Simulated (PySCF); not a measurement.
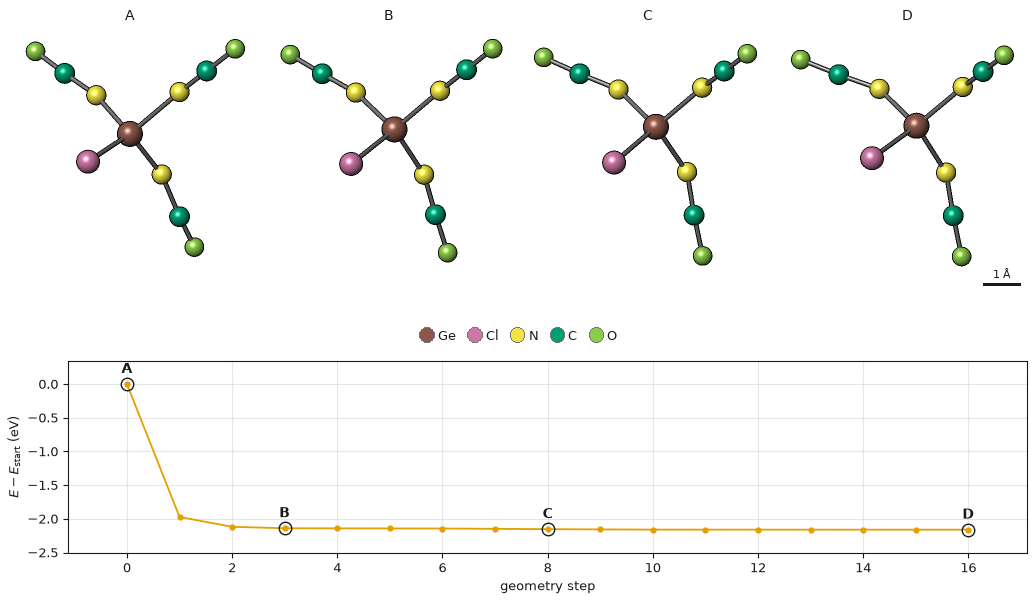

Frames of a relaxation of GeC$_{3}$N$_{3}$O$_{3}$Cl, marked on the history of the run. A ball-and-stick model, seen at a tilt.

The start comes from GFN2-xTB. Its atoms were then displaced at random by about 0.03 Å.

The calculation used PySCF 2.14.0, density-fitted response routines, PBE0-D3(BJ)/def2-SVP geometry optimisation, gas phase. 

Q: What happens along the run?

A: The largest move after the best rigid fit is that of an O atom, 0.49 Å. By element the largest moves are O 0.49 Å, Ge 0.40 Å, N 0.37 Å, Cl 0.30 Å, C 0.11 Å. Among the contacts that change: C–N 1.349 → 1.206 Å, C–O 1.049 → 1.162 Å, Ge–N 1.893 → 1.784 Å, Ge–N 1.681 → 1.784 Å. Bond angles that change, for instance: Ge–N–C 167.2° → 148.2°, Ge–N–C 165.2° → 148.4°, Ge–N–C 162.9° → 150.1°. The energy falls by 2.161 eV in 16 geometry steps. The run took 14 min on 1 thread of Intel(R) Xeon(R) Processor @ 2.50GHz, on a shared host. From step 0 to 3: an O atom moves most (0.23 Å), energy −2.140 eV. From step 3 to 8: an O atom moves most (0.24 Å), energy −0.014 eV. From step 8 to 16: an O atom moves most (0.14 Å), energy −0.007 eV.

```csv
step,"E − E(0), eV"
0,0.0000
1,-1.9722
2,-2.1186
3,-2.1400
4,-2.1413
5,-2.1424
6,-2.1439
7,-2.1482
8,-2.1535
9,-2.1570
10,-2.1602
11,-2.1604
12,-2.1606
13,-2.1608
14,-2.1610
15,-2.1610
16,-2.1610
```
